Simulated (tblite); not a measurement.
**Run report: C$_{8}$H$_{16}$OSi, geometry relaxation (part 1 of 2)**

System: C$_{8}$H$_{16}$OSi.
Method: GFN2-xTB geometry optimisation, gas phase (tblite 0.8.0).

It belongs to a series of runs on one base structure; here: H on C replaced by OSiH3.

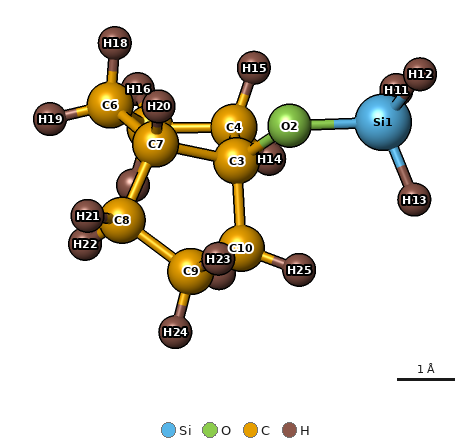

The starting structure (ball-and-stick view, seen at a tilt; atoms are numbered from 1 in the order of the input). Bond lengths as drawn: C–C 1.51 to 1.57 Å, C–H 1.09 to 1.11 Å, C–O 1.41 Å, H–Si 1.47 to 1.48 Å and O–Si 1.67 Å.

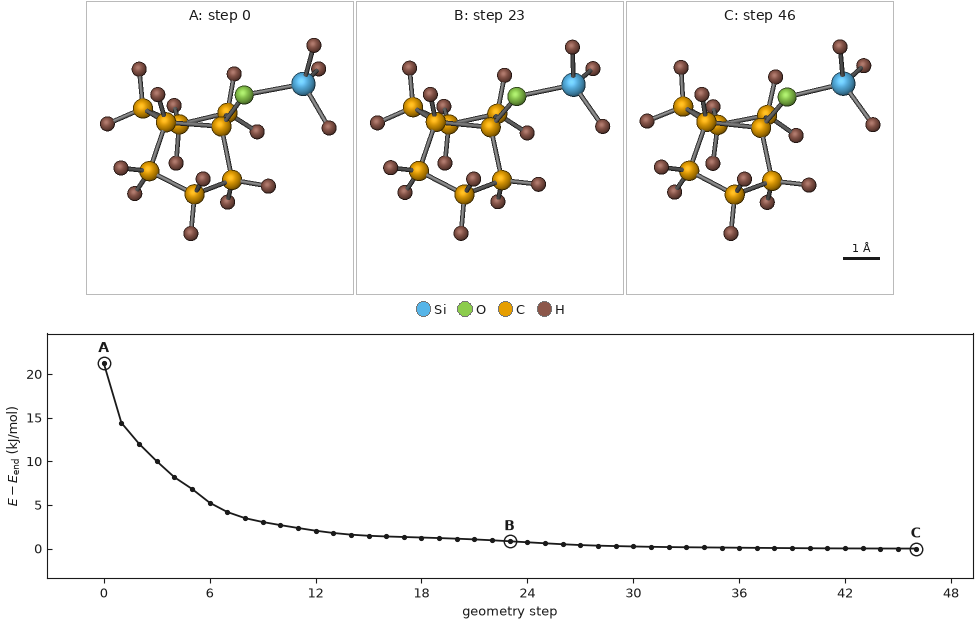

Frames of the relaxation (ball-and-stick view, seen at a tilt) above the curves, on which the letters mark them (steps are counted from 0).

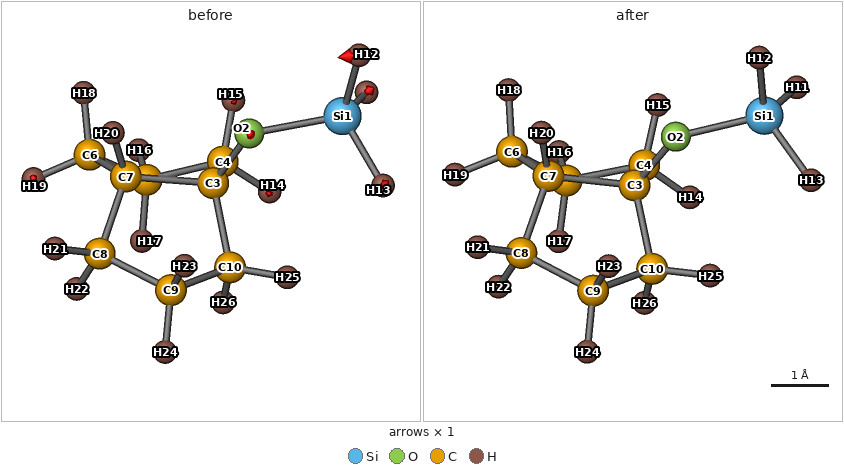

Before (left) and after (right) the relaxation, at one scale (ball-and-stick view, seen at a tilt). The red arrows give the displacements, at true length. The atom that moves furthest after the best rigid fit is H12 (0.39 Å). Largest moves by element: H 0.39 Å, O 0.15 Å, C 0.07 Å, Si 0.01 Å. Distances before and after: Si1–O2 1.674 → 1.611 Å, Si1–H12 1.478 → 1.455 Å, C7–H20 1.107 → 1.091 Å, C3–C4 1.550 → 1.535 Å. Among the angles that change: O2–Si1–H12 109.5° → 99.2°, Si1–O2–C3 124.3° → 134.0°, O2–Si1–H11 109.0° → 112.6°. After 46 geometry steps the energy has fallen by 21.3 kJ/mol. The largest force component goes from 1.5 to 0.009 eV/Å. (Atoms are counted from 1 in the order of the input.)

The input and output of the run follow.

**Input file**
```
{"job": {"kind": "relax", "xc": "GFN2-xTB", "basis": "xTB"}, "charge": 0, "multiplicity": 1}
Si     3.082300    -0.563100     0.398400
O      1.454800    -0.692700     0.767000
C      0.427200    -0.034300     0.064300
C      0.533100     1.512500     0.067900
C     -0.901300     2.001200     0.193500
C     -1.525800     1.033500     1.177300
C     -0.912600    -0.321100     0.821100
C     -1.782200    -1.135700    -0.129100
C     -0.797300    -1.766900    -1.101800
C      0.180000    -0.632200    -1.338200
H      3.455900     0.869800     0.361800
H      3.877700    -1.265900     1.426500
H      3.326400    -1.163800    -0.919500
H      1.034700     1.898500    -0.819000
H      1.100000     1.855700     0.951600
H     -0.954400     3.040300     0.544600
H     -1.407200     1.943600    -0.779500
H     -1.217200     1.308100     2.196100
H     -2.614900     1.048100     1.153600
H     -0.735800    -0.906300     1.743900
H     -2.377000    -1.892000     0.400700
H     -2.493500    -0.497500    -0.677100
H     -0.293800    -2.615600    -0.631700
H     -1.290300    -2.103900    -2.027400
H      1.090400    -1.002700    -1.822200
H     -0.280200     0.104900    -2.009700
```

The first line tells a small driver script what to run in tblite; the rest is the geometry in Å.

Command:
```bash
OMP_NUM_THREADS=1 python <driver script> task.json out
```

**What the program printed**
```
step      E/eV     max force
  0    -848.33896    1.600
  1    -848.40984    0.708
  2    -848.43470    0.457
  3    -848.45543    0.440
  4    -848.47442    0.336
  5    -848.48835    0.358
  6    -848.50476    0.304
  7    -848.51580    0.252
  8    -848.52306    0.189
  9    -848.52766    0.163
 10    -848.53134    0.158
 11    -848.53476    0.142
 12    -848.53799    0.146
 13    -848.54069    0.126
 14    -848.54270    0.112
 15    -848.54402    0.075
 16    -848.54484    0.055
 17    -848.54548    0.049
 18    -848.54611    0.057
 19    -848.54676    0.064
 20    -848.54749    0.073
 21    -848.54835    0.077
 22    -848.54938    0.060
 23    -848.55055    0.073
 24    -848.55175    0.087
 25    -848.55295    0.087
 26    -848.55409    0.075
 27    -848.55506    0.068
 28    -848.55577    0.061
 29    -848.55628    0.053
 30    -848.55673    0.046
 31    -848.55714    0.048
 32    -848.55746    0.044
 33    -848.55768    0.035
 34    -848.55786    0.026
 35    -848.55803    0.032
 36    -848.55822    0.036
 37    -848.55839    0.041
 38    -848.55855    0.038
 39    -848.55870    0.029
 40    -848.55885    0.025
 41    -848.55898    0.022
 42    -848.55906    0.022
 43    -848.55911    0.017
 44    -848.55916    0.013
 45    -848.55920    0.013
 46    -848.55922    0.010
```

**Trajectory as extended XYZ (Å, eV, eV/Å), 19 of the 47 frames kept, from step=0 to step=46**
```
26
Properties=species:S:1:pos:R:3:forces:R:3 step=0 energy=-848.33896
Si    3.0823   -0.5631    0.3984   -0.8140   0.0610   0.2980
O     1.4548   -0.6927    0.7670    1.4520   0.3580  -0.5680
C     0.4272   -0.0343    0.0643   -0.5730   0.0960   0.3450
C     0.5331    1.5125    0.0679    0.3770  -0.1070   0.2180
C    -0.9013    2.0012    0.1935   -0.1240   0.4640  -0.3300
C    -1.5258    1.0335    1.1773    0.1720   0.0880   0.5820
C    -0.9126   -0.3211    0.8211   -0.2900  -0.1510   0.4390
C    -1.7822   -1.1357   -0.1291   -0.5960  -0.4120  -0.0690
C    -0.7973   -1.7669   -1.1018   -0.3780  -0.1800  -0.2380
C     0.1800   -0.6322   -1.3382    0.4360  -0.0070  -0.3360
H     3.4559    0.8698    0.3618   -0.0100  -0.2830  -0.0210
H     3.8777   -1.2659    1.4265   -0.5360   0.1360  -0.1680
H     3.3264   -1.1638   -0.9195    0.0590   0.0410   0.0480
H     1.0347    1.8985   -0.8190    0.0210  -0.0850  -0.0300
H     1.1000    1.8557    0.9516   -0.1390  -0.3390  -0.2880
H    -0.9544    3.0403    0.5446    0.0150  -0.2130  -0.1380
H    -1.4072    1.9436   -0.7795    0.0680   0.0050   0.1810
H    -1.2172    1.3081    2.1961   -0.0660  -0.0020  -0.1780
H    -2.6149    1.0481    1.1536    0.0230  -0.1360  -0.0780
H    -0.7358   -0.9063    1.7439    0.1750   0.2150  -0.4580
H    -2.3770   -1.8920    0.4007    0.1230   0.1710  -0.0760
H    -2.4935   -0.4975   -0.6771    0.2890  -0.0630   0.1490
H    -0.2938   -2.6156   -0.6317   -0.0210   0.0800  -0.0660
H    -1.2903   -2.1039   -2.0274    0.2260   0.0400   0.2770
H     1.0904   -1.0027   -1.8222   -0.0240   0.2410   0.2260
H    -0.2802    0.1049   -2.0097    0.1340  -0.0180   0.2790
26
Properties=species:S:1:pos:R:3:forces:R:3 step=3 energy=-848.45543
Si    3.0662   -0.5568    0.4009    0.2730   0.0840  -0.2800
O     1.4934   -0.6668    0.7358   -0.4170   0.1370  -0.0230
C     0.4097   -0.0348    0.0764    0.0280   0.0210  -0.1820
C     0.5369    1.5056    0.0694   -0.1230  -0.0380  -0.0820
C    -0.8996    2.0092    0.1882   -0.0020  -0.0840   0.0640
C    -1.5218    1.0390    1.1904   -0.0080  -0.0180  -0.0610
C    -0.9285   -0.3252    0.8298    0.0860   0.0340  -0.0780
C    -1.7970   -1.1488   -0.1310    0.0790   0.0510   0.0860
C    -0.8066   -1.7688   -1.1048    0.0690   0.0220   0.0390
C     0.1862   -0.6343   -1.3377   -0.0640  -0.0010   0.1290
H     3.4571    0.8535    0.3601    0.1130   0.0390  -0.0350
H     3.8400   -1.2585    1.4184   -0.3520  -0.0340   0.0890
H     3.3308   -1.1594   -0.9133    0.0920   0.0280   0.0050
H     1.0375    1.8898   -0.8197    0.0350  -0.1420  -0.0080
H     1.0981    1.8364    0.9434    0.0600  -0.1670   0.0350
H    -0.9536    3.0375    0.5377    0.0290   0.0750  -0.0460
H    -1.4064    1.9434   -0.7749   -0.0180  -0.0160  -0.0060
H    -1.2174    1.3127    2.1981    0.0160   0.0700   0.0890
H    -2.6108    1.0400    1.1505    0.0080  -0.0300   0.0030
H    -0.7229   -0.9020    1.7283    0.1070  -0.0950   0.0630
H    -2.3790   -1.8924    0.4020   -0.1220  -0.1120   0.0460
H    -2.4823   -0.4972   -0.6715   -0.0340   0.0590  -0.0230
H    -0.2962   -2.6109   -0.6365   -0.0020  -0.0230  -0.0050
H    -1.2824   -2.1060   -2.0218   -0.0010  -0.0520  -0.0840
H     1.0993   -0.9900   -1.8102    0.0920   0.1150   0.1660
H    -0.2718    0.1076   -1.9947    0.0550   0.0790   0.0990
26
Properties=species:S:1:pos:R:3:forces:R:3 step=5 energy=-848.48835
Si    3.0709   -0.5471    0.3837   -0.1440   0.0230  -0.0900
O     1.4922   -0.6412    0.7145   -0.0730  -0.1260   0.2110
C     0.4006   -0.0335    0.0717    0.0200   0.0830  -0.1350
C     0.5304    1.4993    0.0643    0.0030   0.0710  -0.0060
C    -0.8984    2.0081    0.1898   -0.0910   0.0340   0.0000
C    -1.5201    1.0412    1.1943    0.0070  -0.0700   0.0330
C    -0.9323   -0.3258    0.8301    0.2020  -0.0100   0.0430
C    -1.8006   -1.1533   -0.1264    0.0210   0.0530   0.0520
C    -0.8077   -1.7684   -1.1036    0.0130  -0.0480  -0.0170
C     0.1845   -0.6356   -1.3288   -0.0070   0.0470  -0.1070
H     3.4670    0.8477    0.3562    0.2030   0.2890  -0.0610
H     3.7900   -1.2568    1.4206   -0.2060  -0.1260   0.2120
H     3.3410   -1.1552   -0.9107    0.1400  -0.0670  -0.2270
H     1.0419    1.8740   -0.8211    0.0110  -0.0730  -0.0480
H     1.1012    1.8116    0.9406    0.0170  -0.1040   0.0120
H    -0.9509    3.0413    0.5300    0.0380   0.0230  -0.0190
H    -1.4076    1.9420   -0.7726   -0.0300  -0.0280  -0.0030
H    -1.2165    1.3205    2.2056   -0.0280  -0.0010  -0.0490
H    -2.6076    1.0326    1.1489   -0.0370   0.0270   0.0350
H    -0.7067   -0.9062    1.7228    0.0350  -0.0610   0.0780
H    -2.3889   -1.9002    0.4057   -0.0170   0.0210  -0.0440
H    -2.4776   -0.4931   -0.6693   -0.0650  -0.0030  -0.0010
H    -0.2977   -2.6099   -0.6398    0.0410  -0.0870   0.0530
H    -1.2774   -2.1109   -2.0243   -0.0080   0.0090  -0.0280
H     1.1120   -0.9738   -1.7905   -0.0130   0.0490   0.1430
H    -0.2628    0.1153   -1.9786   -0.0320   0.0740  -0.0370
26
Properties=species:S:1:pos:R:3:forces:R:3 step=8 energy=-848.52306
Si    3.0633   -0.5326    0.3603    0.0090   0.0160   0.0830
O     1.4867   -0.6262    0.7109    0.1140  -0.0860   0.0230
C     0.3935   -0.0273    0.0617    0.0110  -0.0700   0.1580
C     0.5243    1.4989    0.0580    0.0550  -0.0280   0.0160
C    -0.9038    2.0095    0.1913    0.0370  -0.0030  -0.0340
C    -1.5180    1.0376    1.2005   -0.0040   0.0160  -0.0130
C    -0.9216   -0.3284    0.8353   -0.0920  -0.0240   0.0400
C    -1.8006   -1.1539   -0.1192    0.0350  -0.0140  -0.0630
C    -0.8074   -1.7720   -1.1031    0.0140   0.0150  -0.0060
C     0.1801   -0.6319   -1.3292    0.0040   0.0380  -0.0100
H     3.5005    0.8680    0.3436    0.0680  -0.0350  -0.0740
H     3.7052   -1.2664    1.4430   -0.1880  -0.0060   0.0180
H     3.3682   -1.1564   -0.9323    0.0480   0.0500  -0.0230
H     1.0477    1.8511   -0.8289   -0.0260   0.0710  -0.0310
H     1.1058    1.7746    0.9387   -0.0160   0.0780   0.0000
H    -0.9448    3.0476    0.5202   -0.0190  -0.0310   0.0230
H    -1.4137    1.9372   -0.7705   -0.0430  -0.0140   0.0100
H    -1.2185    1.3284    2.2091   -0.0120  -0.0390  -0.0270
H    -2.6066    1.0268    1.1522    0.0070   0.0060   0.0480
H    -0.6840   -0.9161    1.7240   -0.0030   0.0300   0.0020
H    -2.3991   -1.9034    0.4042    0.0830   0.0980  -0.0420
H    -2.4778   -0.4906   -0.6645    0.0150  -0.0420   0.0540
H    -0.2956   -2.6165   -0.6384    0.0040   0.0260   0.0000
H    -1.2728   -2.1146   -2.0284   -0.0160   0.0330   0.0540
H     1.1262   -0.9523   -1.7561   -0.0190  -0.0490  -0.0670
H    -0.2583    0.1317   -1.9691   -0.0690  -0.0350  -0.1400
26
Properties=species:S:1:pos:R:3:forces:R:3 step=10 energy=-848.53134
Si    3.0628   -0.5289    0.3602    0.1070   0.0020  -0.0450
O     1.4896   -0.6321    0.7156   -0.0340   0.0130  -0.0720
C     0.3943   -0.0299    0.0680    0.0280  -0.0240  -0.0220
C     0.5266    1.4979    0.0578   -0.0090  -0.0470   0.0000
C    -0.9033    2.0092    0.1896    0.0330  -0.0570   0.0080
C    -1.5180    1.0369    1.2003   -0.0060   0.0130  -0.0280
C    -0.9224   -0.3302    0.8386   -0.0150   0.0170  -0.0280
C    -1.7970   -1.1534   -0.1213    0.0340   0.0200   0.0080
C    -0.8055   -1.7718   -1.1035    0.0410   0.0520   0.0050
C     0.1793   -0.6282   -1.3309    0.0130  -0.0010   0.0550
H     3.5134    0.8728    0.3355    0.0160  -0.1230  -0.0540
H     3.6766   -1.2705    1.4513   -0.1260  -0.0090   0.0240
H     3.3776   -1.1536   -0.9400    0.0050   0.1090   0.1140
H     1.0467    1.8515   -0.8326   -0.0340   0.0300   0.0300
H     1.1059    1.7737    0.9389    0.0050   0.1070   0.0040
H    -0.9446    3.0468    0.5202   -0.0170  -0.0360   0.0130
H    -1.4181    1.9351   -0.7698   -0.0090  -0.0050   0.0100
H    -1.2198    1.3269    2.2075    0.0210  -0.0140   0.0290
H    -2.6067    1.0270    1.1567    0.0010   0.0030   0.0190
H    -0.6807   -0.9167    1.7263   -0.0380   0.0160   0.0180
H    -2.3955   -1.8974    0.4008    0.0160  -0.0310   0.0290
H    -2.4781   -0.4928   -0.6605    0.0090   0.0210  -0.0080
H    -0.2943   -2.6169   -0.6374    0.0050   0.0530  -0.0200
H    -1.2737   -2.1128   -2.0261   -0.0210   0.0070   0.0110
H     1.1266   -0.9520   -1.7538   -0.0290  -0.0210  -0.0790
H    -0.2628    0.1323   -1.9781    0.0030  -0.0940  -0.0200
26
Properties=species:S:1:pos:R:3:forces:R:3 step=13 energy=-848.54069
Si    3.0685   -0.5249    0.3563   -0.0590  -0.0500   0.0470
O     1.4942   -0.6342    0.7085   -0.0290   0.0340  -0.0520
C     0.3971   -0.0329    0.0707    0.0110   0.0720  -0.1030
C     0.5284    1.4935    0.0585   -0.0300   0.0780   0.0100
C    -0.9013    2.0037    0.1887   -0.0580   0.0040   0.0290
C    -1.5177    1.0365    1.2005    0.0130  -0.0360   0.0450
C    -0.9226   -0.3306    0.8408    0.0840   0.0110  -0.0140
C    -1.7921   -1.1517   -0.1212   -0.0370   0.0070   0.0440
C    -0.8013   -1.7671   -1.1036   -0.0440  -0.0260   0.0130
C     0.1810   -0.6253   -1.3298    0.0040  -0.0470  -0.0570
H     3.5333    0.8644    0.3184    0.0340   0.0030  -0.0100
H     3.6212   -1.2773    1.4660    0.0010  -0.0390   0.0640
H     3.3920   -1.1372   -0.9372    0.0350   0.0100  -0.0160
H     1.0417    1.8533   -0.8332   -0.0070  -0.0050   0.0190
H     1.1061    1.7830    0.9378   -0.0030   0.0460  -0.0200
H    -0.9457    3.0406    0.5206    0.0030  -0.0130   0.0050
H    -1.4235    1.9314   -0.7671    0.0320  -0.0180  -0.0030
H    -1.2184    1.3240    2.2088    0.0310   0.0010   0.0120
H    -2.6066    1.0268    1.1636    0.0010   0.0030  -0.0130
H    -0.6809   -0.9152    1.7298   -0.0460   0.0050   0.0120
H    -2.3896   -1.8958    0.4007    0.0000  -0.0630   0.0310
H    -2.4762   -0.4920   -0.6568    0.0080   0.0340  -0.0280
H    -0.2912   -2.6111   -0.6387    0.0320  -0.0010   0.0060
H    -1.2760   -2.1096   -2.0220    0.0010   0.0080  -0.0190
H     1.1246   -0.9521   -1.7589    0.0010  -0.0110  -0.0450
H    -0.2662    0.1224   -1.9879    0.0230  -0.0090   0.0400
26
Properties=species:S:1:pos:R:3:forces:R:3 step=15 energy=-848.54402
Si    3.0684   -0.5266    0.3577   -0.0360  -0.0230   0.0620
O     1.4934   -0.6322    0.7014    0.0070   0.0230  -0.0120
C     0.3988   -0.0298    0.0653   -0.0340   0.0210   0.0020
C     0.5268    1.4965    0.0591   -0.0090   0.0460  -0.0120
C    -0.9038    2.0014    0.1905   -0.0240   0.0350   0.0070
C    -1.5168    1.0344    1.2030    0.0110  -0.0040   0.0260
C    -0.9182   -0.3300    0.8402   -0.0250  -0.0120   0.0060
C    -1.7923   -1.1507   -0.1185   -0.0150  -0.0240  -0.0070
C    -0.8021   -1.7665   -1.1026   -0.0260  -0.0330   0.0030
C     0.1818   -0.6274   -1.3322   -0.0130  -0.0080  -0.0440
H     3.5425    0.8597    0.3114    0.0250   0.0060   0.0190
H     3.6007   -1.2822    1.4756    0.0200  -0.0310   0.0470
H     3.3994   -1.1297   -0.9359    0.0400  -0.0320  -0.0440
H     1.0391    1.8543   -0.8320    0.0050   0.0350  -0.0280
H     1.1061    1.7906    0.9361   -0.0120   0.0100  -0.0150
H    -0.9463    3.0375    0.5213   -0.0190   0.0280   0.0150
H    -1.4234    1.9287   -0.7663    0.0110  -0.0220  -0.0030
H    -1.2155    1.3229    2.2106    0.0210  -0.0030   0.0060
H    -2.6062    1.0268    1.1654    0.0190  -0.0180   0.0020
H    -0.6841   -0.9141    1.7318    0.0090   0.0040  -0.0150
H    -2.3873   -1.8996    0.4031    0.0160   0.0070   0.0050
H    -2.4747   -0.4893   -0.6572    0.0180  -0.0070   0.0170
H    -0.2880   -2.6085   -0.6390    0.0100  -0.0210   0.0120
H    -1.2770   -2.1079   -2.0216    0.0000  -0.0010  -0.0030
H     1.1238   -0.9533   -1.7647    0.0100  -0.0260  -0.0270
H    -0.2659    0.1176   -1.9892   -0.0110   0.0520  -0.0170
26
Properties=species:S:1:pos:R:3:forces:R:3 step=18 energy=-848.54611
Si    3.0676   -0.5308    0.3635    0.0490  -0.0110  -0.0260
O     1.4914   -0.6291    0.6974   -0.0030   0.0170   0.0060
C     0.3969   -0.0264    0.0613    0.0050  -0.0090  -0.0060
C     0.5248    1.5021    0.0575   -0.0010  -0.0190  -0.0240
C    -0.9069    2.0035    0.1923    0.0180   0.0070  -0.0050
C    -1.5154    1.0336    1.2058    0.0020   0.0210  -0.0180
C    -0.9182   -0.3301    0.8394   -0.0040   0.0110  -0.0120
C    -1.7927   -1.1522   -0.1178    0.0230  -0.0030  -0.0050
C    -0.8036   -1.7687   -1.1022    0.0300   0.0180  -0.0160
C     0.1805   -0.6285   -1.3373   -0.0120   0.0290   0.0160
H     3.5490    0.8562    0.3110    0.0040  -0.0410   0.0390
H     3.5951   -1.2883    1.4857   -0.0050  -0.0030   0.0000
H     3.4067   -1.1289   -0.9371    0.0100  -0.0110   0.0520
H     1.0376    1.8601   -0.8342   -0.0180   0.0320  -0.0130
H     1.1047    1.7973    0.9337   -0.0060  -0.0090  -0.0140
H    -0.9499    3.0393    0.5239   -0.0360   0.0210   0.0010
H    -1.4225    1.9252   -0.7661   -0.0200   0.0040   0.0120
H    -1.2111    1.3216    2.2125    0.0110  -0.0060   0.0040
H    -2.6042    1.0250    1.1672    0.0000  -0.0120   0.0240
H    -0.6851   -0.9132    1.7315    0.0360  -0.0060  -0.0170
H    -2.3847   -1.9013    0.4055   -0.0090   0.0050   0.0060
H    -2.4727   -0.4889   -0.6560   -0.0100  -0.0170   0.0080
H    -0.2857   -2.6092   -0.6381   -0.0140  -0.0010  -0.0100
H    -1.2783   -2.1079   -2.0220   -0.0070  -0.0260   0.0040
H     1.1226   -0.9574   -1.7717   -0.0360   0.0050   0.0080
H    -0.2670    0.1197   -1.9924   -0.0050   0.0050  -0.0160
```

The GFN2-xTB geometry optimisation behind this (26 atoms in its input) took 1.5 s of wall time on one thread of AMD EPYC, with a peak memory of 0.18 GiB. The host was shared, so the time is rough.
